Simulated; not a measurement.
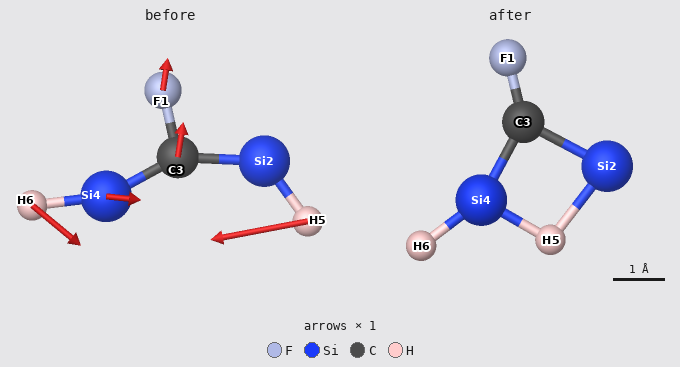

The structure of CH$_{2}$FSi$_{2}$ (charge +1) before (left) and after (right) a relaxation, at one scale. The red arrows give the displacements, at their true length.

Style: ball-and-stick. Shown face on.

It is one of the separated reactants of a reaction.

These are results of an electronic-structure code, RKS PBE-D4/def2-SVP, not measurements. Settings: force threshold 0.03 eV/Å; at most 250 steps.

Q: What changed between the two?

A: The atom that moves furthest after the best rigid fit is H5 (1.96 Å). By element the largest moves are H 1.96 Å, C 0.70 Å, Si 0.70 Å, F 0.65 Å. Among the contacts that change: Si4–H5 4.013 → 1.574 Å, Si2–Si4 3.204 → 2.579 Å, Si2–H5 1.465 → 1.838 Å, Si2–C3 1.710 → 1.874 Å. New bonds form: Si4–H5 (4.01 → 1.57 Å). Among the angles between lasting bonds that change: Si2–C3–Si4 148.7° → 90.6°, F1–C3–Si4 106.0° → 138.1°, F1–C3–Si2 105.3° → 131.3°. The energy falls by 84.7 kcal/mol in 17 geometry steps. The largest force component goes from 4.3 to 0.012 eV/Å.

Timing: a run of the calculation behind this (6 atoms in its input) took 27 s of wall time on 2 threads of Intel Xeon Platinum 8259CL. Launch command: `dft run in.yaml --threads 2 --pin off --events-out ev --progress --plain --max-ram 4352MiB`. The host was shared, so the time is rough. The program was a development build.
